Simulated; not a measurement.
# Infrared and Raman spectrum of InSe from first principles

A single layer of InSe with a hexagonal cell, 5.3 Å from its lowest to its highest nuclei, a = 3.996 Å in the plane. The modes were computed with PBEsol by linear response. Each line is drawn with a width of 8 cm⁻¹, chosen for the plot; the lines are those of transverse modes.

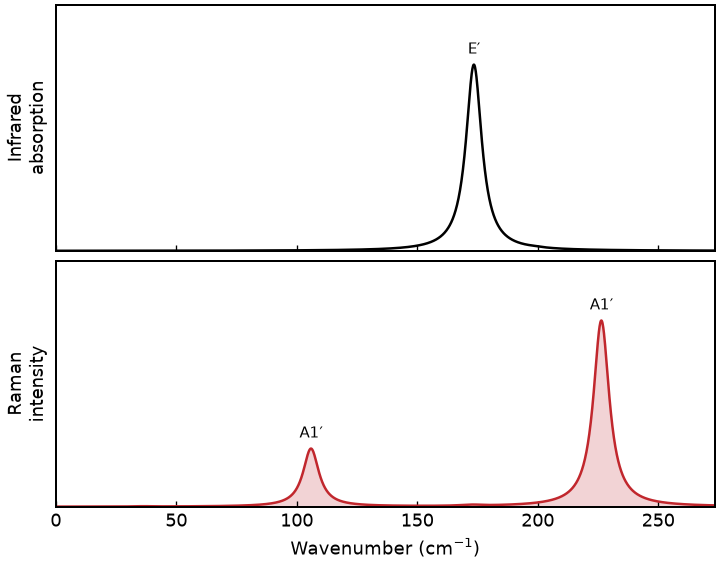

The primitive cell has four atoms, so there are 9 optical modes at the zone centre; they fall on six frequencies. Only the E′ mode at 173.5 cm⁻¹ shows in the infrared spectrum. In the Raman spectrum the A1′ mode at 226.4 cm⁻¹ stands out.

```
frequency (cm⁻¹)  modes  symmetry  infrared (strongest = 100)  Raman (strongest = 100)
            36.3      2        E″                           0                      0.2
           105.9      1       A1′                           0                       31
           169.5      2        E″                           0                      0.2
           173.5      2        E′                         100                      0.4
           198.9      1       A2″                         0.2                        0
           226.4      1       A1′                           0                      100
```

The run (DFPT phonons and Raman tensors, PBEsol, InSe, 4 atoms, k-mesh 9×9×1, cutoff 420 eV) took 18 min on 8 threads of Arm Neoverse V2, shared host.
